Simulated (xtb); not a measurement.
**doublet [BAsH2F2]+ at 3 levels**

We compute a comparison of 3 runs (GFN2-xTB, GFN0-xTB, GFN1-xTB) of doublet [BAsH2F2]+. 

The results are computed with xtb 6.7.1.

8 further runs of the same task are left out: 8 set aside as unsound or not needed.

## (1) The molecule

[BAsH2F2]+ has 6 atoms, charge +1, and is taken as a doublet. SMILES of the parent species: `FB(F)[AsH2]`. Geometry: a GFN2-xTB relaxation, a rough one for these elements and not checked as a minimum. That shape belongs to the parent species and isn't relaxed for this state.

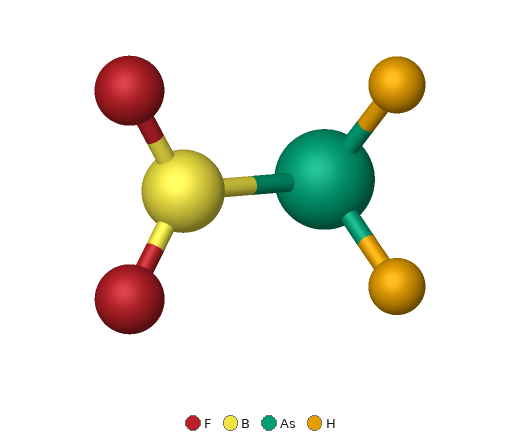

The structure, seen from a chosen angle (fluorine red, boron yellow, arsenic teal, hydrogen amber).

## (2) Energy and forces at GFN2-xTB (run 1)

geom.xyz

```xyz
6
AsBF2H2
F      1.06291000    -1.55253000    -0.32952000
B      0.04488000    -0.84802000     0.12555000
F     -0.57660000    -1.42277000     1.13849000
As    -0.57791000     0.86915000    -0.72197000
H      0.81501000     1.41367000    -0.81678000
H     -0.76830000     1.54050000     0.60423000
```

Command:

```sh
$ xtb --chrg 1 -u 1 --grad -- geom.xyz > geom.out
```

The program printed:

```text
* xtb version 6.7.1
[...]
          :  # basis functions                  24          :
[...]
          :  # electrons                        23          :
[...]
          :  Hamiltonian                  GFN2-xTB          :
[...]
          :  net charge                          1          :
          :  unpaired electrons                  1          :
[...]
   *** convergence criteria satisfied after 13 iterations ***
[...]
         ::                     SUMMARY                     ::
         :::::::::::::::::::::::::::::::::::::::::::::::::::::
         :: total energy             -13.627384525973 Eh    ::
         :: gradient norm              0.084504774684 Eh/a0 ::
         :: HOMO-LUMO gap              4.500478951054 eV    ::
         ::.................................................::
         :: SCC energy               -13.673685326259 Eh    ::
         :: -> isotropic ES            0.158437039436 Eh    ::
         :: -> anisotropic ES          0.001401298294 Eh    ::
         :: -> anisotropic XC         -0.002488416967 Eh    ::
         :: -> dispersion             -0.002076358491 Eh    ::
         :: repulsion energy           0.046300800287 Eh    ::
         :: add. restraining           0.000000000000 Eh    ::
         :: total charge               1.000000000368 e     ::
         :::::::::::::::::::::::::::::::::::::::::::::::::::::
[...]
        12        1.0000           -0.6766359             -18.4122 (HOMO)
        13                         -0.5112463             -13.9117 (LUMO)
[...]
     #   Z          covCN         q      C6AA      α(0)
     1   9          0.727    -0.096    10.222     3.776
     2   5          2.393     0.521    18.596     7.993
     3   9          0.727    -0.096    10.227     3.777
     4  33          2.902     0.386   203.415    26.138
     5   1          0.972     0.143     1.437     1.874
     6   1          0.972     0.143     1.437     1.874
[...]
     #   Z sym  total        # sym  WBO       # sym  WBO       # sym  WBO
 ---------------------------------------------------------------------------
     1   9      1.428 --     2      1.248
     2   5      3.316 --     1      1.248     3      1.247     4      0.744
     3   9      1.427 --     2      1.247
     4  33      2.748 --     5      0.915     6      0.915     2      0.744
     5   1      0.979 --     4      0.915
     6   1      0.979 --     4      0.915
 ---------------------------------------------------------------------------
[...]
molecular dipole:
                 x           y           z       tot (Debye)
 q only:       -0.452       1.137      -0.608
   full:       -0.476       1.067      -0.629       3.374
molecular quadrupole (traceless):
[...]
          | TOTAL ENERGY              -13.627384525973 Eh   |
          | GRADIENT NORM               0.084504774684 Eh/α |
          | HOMO-LUMO GAP               4.500478951054 eV   |
           -------------------------------------------------
[...]
```

Standard error:

```text
normal termination of xtb
```

Wall time 0.03 s (1 thread of Arm Neoverse N1, shared host).

## (3) Energy and forces at GFN0-xTB (run 2)

coord

```
$coord angs
     1.0629100    -1.5525300    -0.3295200  F
     0.0448800    -0.8480200     0.1255500  B
    -0.5766000    -1.4227700     1.1384900  F
    -0.5779100     0.8691500    -0.7219700  As
     0.8150100     1.4136700    -0.8167800  H
    -0.7683000     1.5405000     0.6042300  H
$end
```

Command:

```sh
$ xtb --gfn 0 --grad --chrg 1 -u 1 -P 1 -- coord | tee out.txt
```

The program printed:

```text
* xtb version 6.7.1
[...]
          :  # basis functions                  26          :
[...]
          :  # electrons                        23          :
[...]
 Zeroth order Hamiltonian       ...        0 min,  0.000 sec ( 16.712%)
[...]
         ::                     SUMMARY                     ::
         :::::::::::::::::::::::::::::::::::::::::::::::::::::
         :: total energy             -10.947642078802 Eh    ::
         :: gradient norm              0.041164186231 Eh/a0 ::
         :: HOMO-LUMO gap              4.491777891480 eV    ::
         ::.................................................::
         :: H0 energy                -12.436588799918 Eh    ::
         :: repulsion energy           0.076198328240 Eh    ::
         :: electrostat energy         1.431967192724 Eh    ::
         :: -> Gsolv                   0.000000000000 Eh    ::
         ::    -> Gsasa                0.000000000000 Eh    ::
         ::    -> Gshift               0.000000000000 Eh    ::
         :: dispersion energy         -0.000921143627 Eh    ::
         :: short-range corr.         -0.018297656221 Eh    ::
         :: add. restraining           0.000000000000 Eh    ::
         :: total charge               1.000000000000 e     ::
         :::::::::::::::::::::::::::::::::::::::::::::::::::::
[...]
        12        1.0000           -0.4109734             -11.1832 (HOMO)
        13                         -0.2459036              -6.6914 (LUMO)
[...]
     #   Z          covCN         q      C6AA      α(0)
     1   9          0.727    -0.059     9.937     3.632
     2   5          2.393     0.384    31.551     9.903
     3   9          0.727    -0.059     9.936     3.632
     4  33          2.902     0.095   233.640    27.773
     5   1          0.972     0.320     0.650     1.260
     6   1          0.972     0.320     0.650     1.260
[...]
     #   Z sym  total        # sym  WBO       # sym  WBO       # sym  WBO
 ---------------------------------------------------------------------------
     1   9      1.312 --     2      1.099     4      0.129
     2   5      2.837 --     1      1.099     3      1.097     4      0.617
     3   9      1.310 --     2      1.097     4      0.129
     4  33      2.805 --     5      0.965     6      0.965     2      0.617
                             1      0.129     3      0.129
     5   1      0.977 --     4      0.965
     6   1      0.977 --     4      0.965
 ---------------------------------------------------------------------------
[...]
          | TOTAL ENERGY              -10.947642078802 Eh   |
          | GRADIENT NORM               0.041164186231 Eh/α |
          | HOMO-LUMO GAP               4.491777891480 eV   |
           -------------------------------------------------
[...]
```

Standard error:

```text
normal termination of xtb
```

Wall time 0.026 s (1 thread of Arm Neoverse N1, shared host).

## (4) Energy and forces at GFN1-xTB (run 3)

.CHRG

```
1
```

.UHF

```
1
```

coord

```
$coord
      2.008608795126     -2.933856500265     -0.622702552587  f
      0.084810908473     -1.602525548205      0.237255114947  b
     -1.089616083459     -2.688645638334      2.151434295625  f
     -1.092091624682      1.642455461218     -1.364325570196  as
      1.540145688831      2.671449130600     -1.543490504072  h
     -1.451876581550      2.911123094986      1.141829216283  h
$end
```

Command:

```sh
$ xtb coord --json --grad --gfn 1 > out.txt
```

The program printed:

```text
* xtb version 6.7.1
[...]
          :  # basis functions                  26          :
[...]
          :  # electrons                        23          :
[...]
          :  Hamiltonian                  GFN1-xTB          :
[...]
          :  net charge                          1          :
          :  unpaired electrons                  1          :
[...]
   *** convergence criteria satisfied after 11 iterations ***
[...]
         ::                     SUMMARY                     ::
         :::::::::::::::::::::::::::::::::::::::::::::::::::::
         :: total energy             -14.642432305646 Eh    ::
         :: gradient norm              0.080774383040 Eh/a0 ::
         :: HOMO-LUMO gap              5.130499745061 eV    ::
         ::.................................................::
         :: SCC energy               -14.696125480156 Eh    ::
         :: -> electrostatic           0.176343765647 Eh    ::
         :: repulsion energy           0.055057149467 Eh    ::
         :: dispersion energy         -0.001363974956 Eh    ::
         :: halogen bond corr.         0.000000000000 Eh    ::
         :: add. restraining           0.000000000000 Eh    ::
         :: total charge               1.000000000000 e     ::
         :::::::::::::::::::::::::::::::::::::::::::::::::::::
[...]
        12        1.0000           -0.7313710             -19.9016 (HOMO)
        13                         -0.5428286             -14.7711 (LUMO)
[...]
     #   Z sym  total        # sym  WBO       # sym  WBO       # sym  WBO
 ---------------------------------------------------------------------------
     1   9      1.351 --     2      1.165     4      0.104
     2   5      3.102 --     1      1.165     3      1.164     4      0.720
     3   9      1.350 --     2      1.164     4      0.105
     4  33      2.768 --     5      0.920     6      0.920     2      0.720
                             3      0.105     1      0.104
     5   1      0.964 --     4      0.920
     6   1      0.964 --     4      0.920
 ---------------------------------------------------------------------------
[...]
          | TOTAL ENERGY              -14.642432305646 Eh   |
          | GRADIENT NORM               0.080774383040 Eh/α |
          | HOMO-LUMO GAP               5.130499745061 eV   |
           -------------------------------------------------
[...]
```

Standard error:

```text
normal termination of xtb
```

Wall time 0.026 s (1 thread of Arm Neoverse N1, shared host).

## (5) All runs side by side

| run | level | energy (Eh) | HOMO energy (eV) | LUMO energy (eV) | dispersion energy (kJ/mol) | wall time |
| --- | --- | --- | --- | --- | --- | --- |
| 1 | GFN2-xTB | -13.627385 | -18.41 | -13.91 | -5.45 | 0.03 s |
| 2 | GFN0-xTB | -10.947642 | -11.18 | -6.69 | -2.42 | 0.026 s |
| 3 | GFN1-xTB | -14.642432 | -19.90 | -14.77 | -3.58 | 0.026 s |

## (6) What came out

| quantity | value |
| --- | --- |
| run 3: total energy | -14.64243 Eh |
| run 3: HOMO energy (partly filled) | -19.90 eV |
| run 3: LUMO energy | -14.77 eV |
| run 3: dispersion energy | -3.58 kJ/mol |
| run 3: largest force on an atom | 3.100 eV/Å |

**Reading.** Force-field and semi-empirical energies have zeros of their own, so their totals don't compare. All runs together took 0.082 s, the longest 0.03 s.
